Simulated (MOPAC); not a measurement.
Energy and gradient calculation of C3H10Ge

System: C3H10Ge (Ge(iPr)H3), SMILES [H][Ge]([H])([H])[CH](C)C.
Method: PM6, closed shell (MOPAC 23.2.5).

The geometry comes from this level: GFN2-xTB.

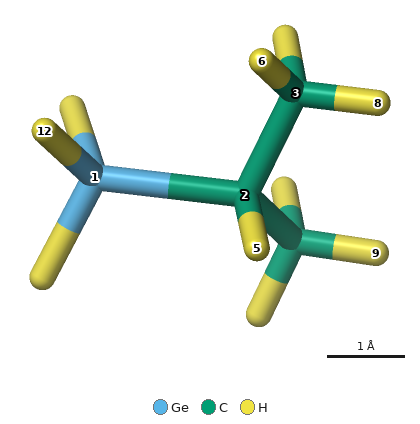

Figure 1. The input geometry (stick view, seen at a tilt; atoms are numbered from 1 in the order of the input). Sticks mark near contacts. Bond lengths as drawn: C–C 1.52 Å, C–Ge 1.99 Å, C–H 1.09 to 1.10 Å and Ge–H 1.50 Å.

### Input file (calc.mop)
```
PM6 1SCF BONDS GRADIENTS DISP AUX(PRECISION=6) THREADS=1
Ge(iPr)H3, PM6

Ge     0.188710 1     0.359670 1    -1.685640 1
C      0.182880 1     0.338220 1     0.304550 1
C      0.968310 1    -0.855320 1     0.832410 1
C     -1.246740 1     0.327220 1     0.833250 1
H      0.671670 1     1.255240 1     0.650680 1
H      1.995660 1    -0.833320 1     0.470100 1
H      0.511200 1    -1.787260 1     0.502080 1
H      0.988760 1    -0.853490 1     1.921870 1
H     -1.256440 1     0.349920 1     1.922650 1
H     -1.800150 1     1.191080 1     0.467150 1
H     -1.764490 1    -0.573650 1     0.506740 1
H      1.578490 1     0.352030 1    -2.243640 1
H     -0.504670 1     1.568290 1    -2.235990 1
H     -0.513170 1    -0.838630 1    -2.246210 1
```

Run as:
```bash
mopac calc.mop
```

### What the program printed
```
MOPAC v23.2.5
PM6 CALCULATION RESULTS

 *  PM6        - The PM6 Hamiltonian to be used
 *  1SCF       - DO 1 SCF AND THEN STOP
 *  THREADS=1  - MULTI-THREADING NOT USED
 *  AUX        - OUTPUT AUXILIARY INFORMATION
 *  GRADIENTS  - ALL GRADIENTS TO BE PRINTED
 *  DISP       - PRINT DISPERSION AND HYDROGEN BOND ENERGIES
 *  BONDS      - FINAL BOND-ORDER MATRIX TO BE PRINTED
PM6 1SCF BONDS GRADIENTS DISP AUX(PRECISION=6) THREADS=1
 Ge(iPr)H3, PM6

   ATOM   CHEMICAL          X               Y               Z
  NUMBER   SYMBOL      (ANGSTROMS)     (ANGSTROMS)     (ANGSTROMS)

     1      Ge          0.18871000  *   0.35967000  *  -1.68564000  *
     2       C          0.18288000  *   0.33822000  *   0.30455000  *
     3       C          0.96831000  *  -0.85532000  *   0.83241000  *
     4       C         -1.24674000  *   0.32722000  *   0.83325000  *
     5       H          0.67167000  *   1.25524000  *   0.65068000  *
     6       H          1.99566000  *  -0.83332000  *   0.47010000  *
     7       H          0.51120000  *  -1.78726000  *   0.50208000  *
     8       H          0.98876000  *  -0.85349000  *   1.92187000  *
     9       H         -1.25644000  *   0.34992000  *   1.92265000  *
    10       H         -1.80015000  *   1.19108000  *   0.46715000  *
    11       H         -1.76449000  *  -0.57365000  *   0.50674000  *
    12       H          1.57849000  *   0.35203000  *  -2.24364000  *
    13       H         -0.50467000  *   1.56829000  *  -2.23599000  *
    14       H         -0.51317000  *  -0.83863000  *  -2.24621000  *

          CARTESIAN COORDINATES

    NO.       ATOM           X           Y           Z

     1        Ge          0.1887      0.3597     -1.6856
     2         C          0.1829      0.3382      0.3046
     3         C          0.9683     -0.8553      0.8324
     4         C         -1.2467      0.3272      0.8333
     5         H          0.6717      1.2552      0.6507
     6         H          1.9957     -0.8333      0.4701
     7         H          0.5112     -1.7873      0.5021
     8         H          0.9888     -0.8535      1.9219
     9         H         -1.2564      0.3499      1.9226
    10         H         -1.8001      1.1911      0.4672
    11         H         -1.7645     -0.5736      0.5067
    12         H          1.5785      0.3520     -2.2436
    13         H         -0.5047      1.5683     -2.2360
    14         H         -0.5132     -0.8386     -2.2462

           Empirical Formula: C3 H10 Ge  =    14 atoms

      MOLECULAR POINT GROUP   :   Cs

      RHF CALCULATION, NO. OF DOUBLY OCCUPIED LEVELS = 13

 -------------------------------------------------------------------------------
 PM6 1SCF BONDS GRADIENTS DISP AUX(PRECISION=6) THREADS=1
 Ge(iPr)H3, PM6

     1SCF WAS SPECIFIED, SO BFGS WAS NOT USED
     SCF FIELD WAS ACHIEVED

                              PM6 CALCULATION

          FINAL HEAT OF FORMATION =         -1.49463 KCAL/MOL =      -6.25354 KJ/MOL

          TOTAL ENERGY            =     -13456.24153 KCAL/MOL = ELECTRONIC ENERGY + CORE-CORE REPULSION
          ENERGY OF ATOMS         =      13454.74690 KCAL/MOL
                              SUM =         -1.49463 KCAL/MOL
          DISPERSION ENERGY       =          0.00000 KCAL/MOL
                              SUM =         -1.49463 KCAL/MOL = FINAL HEAT OF FORMATION

          TOTAL ENERGY            =       -583.51786 EV
          ELECTRONIC ENERGY       =      -2328.88208 EV
          CORE-CORE REPULSION     =       1745.36422 EV
          COSMO AREA              =        131.69 SQUARE ANGSTROMS
          COSMO VOLUME            =        125.84 CUBIC ANGSTROMS

          GRADIENT NORM           =         37.94534          =       10.14132 PER ATOM
          IONIZATION POTENTIAL    =         10.269608 EV
          HOMO LUMO ENERGIES (EV) =        -10.270  1.424
          NO. OF FILLED LEVELS    =         13
          MOLECULAR WEIGHT        =        118.7020         POINT GROUP:  Cs

          MOLECULAR DIMENSIONS (Angstroms)

            Atom       Atom       Distance
            H    12    H     9     5.03933
            H    13    H     6     4.31863
            H    14    H     5     3.19176

          SCF CALCULATIONS        =          1

          WALL-CLOCK TIME         =      0.016 SECONDS
          COMPUTATION TIME        =      0.016 SECONDS

          LARGEST ATOMIC GRADIENTS

          Atom     Label                     Cartesian Gradients           Cartesian Coordinates       |Gradient|
                                           X          Y          Z        X          Y          Z

            14       H                   8.240     14.144      0.667   -0.51317   -0.83863   -2.24621     16.383
            12       H                 -16.028     -0.073     -0.037    1.57849    0.35203   -2.24364     16.028
            13       H                   7.733    -13.782     -0.245   -0.50467    1.56829   -2.23599     15.805
             5       H                  -6.609    -12.163     -1.831    0.67167    1.25524    0.65068     13.964
             4       C                  -5.616      0.278      8.510   -1.24674    0.32722    0.83325     10.200
             3       C                   2.883     -3.985      8.548    0.96831   -0.85532    0.83241      9.862
            11       H                   6.392      3.762     -1.545   -1.76449   -0.57365    0.50674      7.576
             7       H                  -0.364      7.313     -1.521    0.51120   -1.78726    0.50208      7.478
            10       H                   5.450     -3.361     -1.260   -1.80015    1.19108    0.46715      6.526
             6       H                  -5.666      2.516     -1.267    1.99566   -0.83332    0.47010      6.327

       FINAL  POINT  AND  DERIVATIVES

   PARAMETER     ATOM    TYPE            VALUE        GRADIENT
      1          1 Ge    CARTESIAN X     0.188710     -0.055276  KCAL/ANGSTROM
      2          1 Ge    CARTESIAN Y     0.359670     -0.118037  KCAL/ANGSTROM
      3          1 Ge    CARTESIAN Z    -1.685640     -1.524762  KCAL/ANGSTROM
      4          2  C    CARTESIAN X     0.182880      3.080781  KCAL/ANGSTROM
      5          2  C    CARTESIAN Y     0.338220      4.387172  KCAL/ANGSTROM
      6          2  C    CARTESIAN Z     0.304550      0.029020  KCAL/ANGSTROM
      7          3  C    CARTESIAN X     0.968310      2.882924  KCAL/ANGSTROM
      8          3  C    CARTESIAN Y    -0.855320     -3.985491  KCAL/ANGSTROM
      9          3  C    CARTESIAN Z     0.832410      8.547948  KCAL/ANGSTROM
     10          4  C    CARTESIAN X    -1.246740     -5.616029  KCAL/ANGSTROM
     11          4  C    CARTESIAN Y     0.327220      0.277942  KCAL/ANGSTROM
     12          4  C    CARTESIAN Z     0.833250      8.510023  KCAL/ANGSTROM
     13          5  H    CARTESIAN X     0.671670     -6.609310  KCAL/ANGSTROM
     14          5  H    CARTESIAN Y     1.255240    -12.163462  KCAL/ANGSTROM
     15          5  H    CARTESIAN Z     0.650680     -1.831343  KCAL/ANGSTROM
     16          6  H    CARTESIAN X     1.995660     -5.665551  KCAL/ANGSTROM
     17          6  H    CARTESIAN Y    -0.833320      2.515911  KCAL/ANGSTROM
     18          6  H    CARTESIAN Z     0.470100     -1.266765  KCAL/ANGSTROM
     19          7  H    CARTESIAN X     0.511200     -0.363560  KCAL/ANGSTROM
     20          7  H    CARTESIAN Y    -1.787260      7.312689  KCAL/ANGSTROM
     21          7  H    CARTESIAN Z     0.502080     -1.521102  KCAL/ANGSTROM
     22          8  H    CARTESIAN X     0.988760     -1.019039  KCAL/ANGSTROM
     23          8  H    CARTESIAN Y    -0.853490      1.246404  KCAL/ANGSTROM
     24          8  H    CARTESIAN Z     1.921870     -4.297726  KCAL/ANGSTROM
     25          9  H    CARTESIAN X    -1.256440      1.577666  KCAL/ANGSTROM
     26          9  H    CARTESIAN Y     0.349920     -0.163096  KCAL/ANGSTROM
     27          9  H    CARTESIAN Z     1.922650     -4.226378  KCAL/ANGSTROM
     28         10  H    CARTESIAN X    -1.800150      5.450199  KCAL/ANGSTROM
     29         10  H    CARTESIAN Y     1.191080     -3.361160  KCAL/ANGSTROM
     30         10  H    CARTESIAN Z     0.467150     -1.260198  KCAL/ANGSTROM
     31         11  H    CARTESIAN X    -1.764490      6.392060  KCAL/ANGSTROM
     32         11  H    CARTESIAN Y    -0.573650      3.762351  KCAL/ANGSTROM
     33         11  H    CARTESIAN Z     0.506740     -1.544704  KCAL/ANGSTROM
     34         12  H    CARTESIAN X     1.578490    -16.028034  KCAL/ANGSTROM
     35         12  H    CARTESIAN Y     0.352030     -0.072960  KCAL/ANGSTROM
     36         12  H    CARTESIAN Z    -2.243640     -0.036528  KCAL/ANGSTROM
     37         13  H    CARTESIAN X    -0.504670      7.732731  KCAL/ANGSTROM
     38         13  H    CARTESIAN Y     1.568290    -13.781954  KCAL/ANGSTROM
     39         13  H    CARTESIAN Z    -2.235990     -0.244883  KCAL/ANGSTROM
     40         14  H    CARTESIAN X    -0.513170      8.240437  KCAL/ANGSTROM
     41         14  H    CARTESIAN Y    -0.838630     14.143691  KCAL/ANGSTROM
     42         14  H    CARTESIAN Z    -2.246210      0.667397  KCAL/ANGSTROM

   ATOM   CHEMICAL          X               Y               Z
  NUMBER   SYMBOL      (ANGSTROMS)     (ANGSTROMS)     (ANGSTROMS)

     1      Ge          0.18871000  *   0.35967000  *  -1.68564000  *
     2       C          0.18288000  *   0.33822000  *   0.30455000  *
     3       C          0.96831000  *  -0.85532000  *   0.83241000  *
     4       C         -1.24674000  *   0.32722000  *   0.83325000  *
     5       H          0.67167000  *   1.25524000  *   0.65068000  *
     6       H          1.99566000  *  -0.83332000  *   0.47010000  *
     7       H          0.51120000  *  -1.78726000  *   0.50208000  *
     8       H          0.98876000  *  -0.85349000  *   1.92187000  *
     9       H         -1.25644000  *   0.34992000  *   1.92265000  *
    10       H         -1.80015000  *   1.19108000  *   0.46715000  *
    11       H         -1.76449000  *  -0.57365000  *   0.50674000  *
    12       H          1.57849000  *   0.35203000  *  -2.24364000  *
    13       H         -0.50467000  *   1.56829000  *  -2.23599000  *
    14       H         -0.51317000  *  -0.83863000  *  -2.24621000  *

                             CARTESIAN COORDINATES

   1   Ge        0.188710000     0.359670000    -1.685640000
   2    C        0.182880000     0.338220000     0.304550000
   3    C        0.968310000    -0.855320000     0.832410000
   4    C       -1.246740000     0.327220000     0.833250000
   5    H        0.671670000     1.255240000     0.650680000
   6    H        1.995660000    -0.833320000     0.470100000
   7    H        0.511200000    -1.787260000     0.502080000
   8    H        0.988760000    -0.853490000     1.921870000
   9    H       -1.256440000     0.349920000     1.922650000
  10    H       -1.800150000     1.191080000     0.467150000
  11    H       -1.764490000    -0.573650000     0.506740000
  12    H        1.578490000     0.352030000    -2.243640000
  13    H       -0.504670000     1.568290000    -2.235990000
  14    H       -0.513170000    -0.838630000    -2.246210000

           Empirical Formula: C3 H10 Ge  =    14 atoms

      MOLECULAR POINT GROUP   :   Cs

                  EIGENVALUES
 -28.08624 -24.25822 -20.44486 -18.67278 -15.54411 -14.71328 -14.12008 -13.29300
 -12.17964 -12.15507 -11.62485 -11.44582 -10.26961   1.42368   2.61780   2.63073
   3.86921   4.21680   4.55624   5.82469   5.95016   5.98113   6.03804   6.33044
   6.88522   7.00796

              NET ATOMIC CHARGES AND DIPOLE CONTRIBUTIONS

  ATOM NO.   TYPE          CHARGE      No. of ELECS.   s-Pop       p-Pop
    1         Ge          -0.392022        4.3920     1.20810     3.18392
    2          C          -0.022176        4.0222     1.08159     2.94058
    3          C          -0.485038        4.4850     1.08286     3.40218
    4          C          -0.485070        4.4851     1.08303     3.40204
    5          H           0.124636        0.8754     0.87536
    6          H           0.152823        0.8472     0.84718
    7          H           0.156060        0.8439     0.84394
    8          H           0.152094        0.8479     0.84791
    9          H           0.151968        0.8480     0.84803
   10          H           0.152871        0.8471     0.84713
   11          H           0.155966        0.8440     0.84403
   12          H           0.111643        0.8884     0.88836
   13          H           0.111529        0.8885     0.88847
   14          H           0.114717        0.8853     0.88528
 DIPOLE           X         Y         Z       TOTAL
 POINT-CHG.    -0.021    -0.039     0.263     0.267
 HYBRID        -0.049    -0.092    -0.061     0.121
 SUM           -0.070    -0.131     0.202     0.251

          ATOMIC ORBITAL ELECTRON POPULATIONS

     Atom    s        px        py        pz
    1 Ge   1.20810   1.08639   1.08872   1.00882
    2  C   1.08159   0.96921   1.03698   0.93439
    3  C   1.08286   1.14025   1.10690   1.15502
    4  C   1.08303   1.06820   1.17888   1.15496
    5  H   0.87536
    6  H   0.84718
    7  H   0.84394
    8  H   0.84791
    9  H   0.84803
   10  H   0.84713
   11  H   0.84403
   12  H   0.88836
   13  H   0.88847
   14  H   0.88528

          BONDING CONTRIBUTION OF EACH M.O.

  1.9798  2.0229  1.9103  1.8922  1.9384  1.9439  1.9635  1.9124  1.9736  1.9765
  2.0150  2.0088  2.0354 -1.9681 -1.9568 -1.9577 -2.0255 -1.9648 -2.0075 -1.9603
 -1.9664 -1.9592 -1.9687 -1.9894 -1.9275 -1.9206

            (VALENCIES)   BOND ORDERS

     1 Ge     (3.941)    14  H 0.980    12  H 0.979    13  H 0.979     2  C 0.979

     2  C     (3.973)     3  C 1.007     4  C 1.006     1 Ge 0.979     5  H 0.972

     3  C     (3.927)     2  C 1.007     6  H 0.969     7  H 0.969     8  H 0.966

     4  C     (3.927)     2  C 1.006    10  H 0.969    11  H 0.969     9  H 0.966

     5  H     (0.984)     2  C 0.972

     6  H     (0.977)     3  C 0.969

     7  H     (0.976)     3  C 0.969

     8  H     (0.977)     3  C 0.966

     9  H     (0.977)     4  C 0.966

    10  H     (0.977)     4  C 0.969

    11  H     (0.976)     4  C 0.969

    12  H     (0.988)     1 Ge 0.979

    13  H     (0.988)     1 Ge 0.979

    14  H     (0.987)     1 Ge 0.980

 *                    *
 * JOB ENDED NORMALLY *
 *                    *

 TOTAL JOB TIME:             0.02 SECONDS

 == MOPAC DONE ==
```

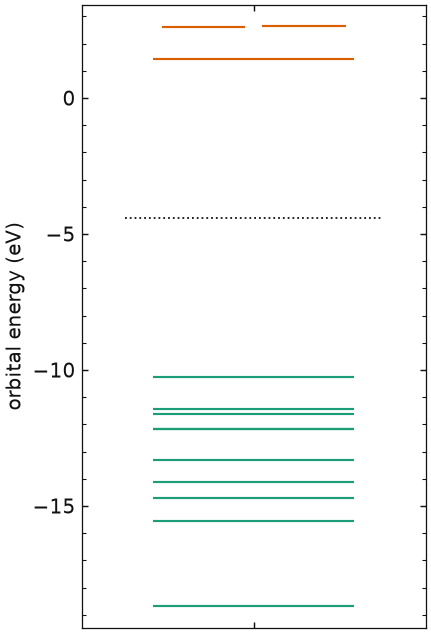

Figure 2. Orbital energies near the frontier; the dotted line parts filled from empty levels, and levels within 0.02 eV of each other stand side by side. Highest filled −10.27 eV, lowest empty 1.42 eV, 11.69 eV apart.

### Summary

```json
{"quantity": "outcome", "value": "converged"}
{"quantity": "total energy", "value": "−21.443886 hartree"}
{"quantity": "dispersion energy", "value": "0.000000 hartree"}
{"quantity": "heat of formation", "value": "−1.49 kcal/mol"}
{"quantity": "basis functions", "value": "26"}
{"quantity": "largest force", "value": "0.710 eV/Å"}
{"quantity": "HOMO", "value": "−10.27 eV"}
{"quantity": "LUMO", "value": "1.42 eV"}
{"quantity": "dipole moment", "value": "0.25 D"}
{"quantity": "hardware", "value": "1 thread of Arm Neoverse N1, 98 GiB of memory available, shared host"}
{"quantity": "peak memory", "value": "0.071 GiB"}
```

### Remarks

MOPAC's energies along a path are heats of formation.
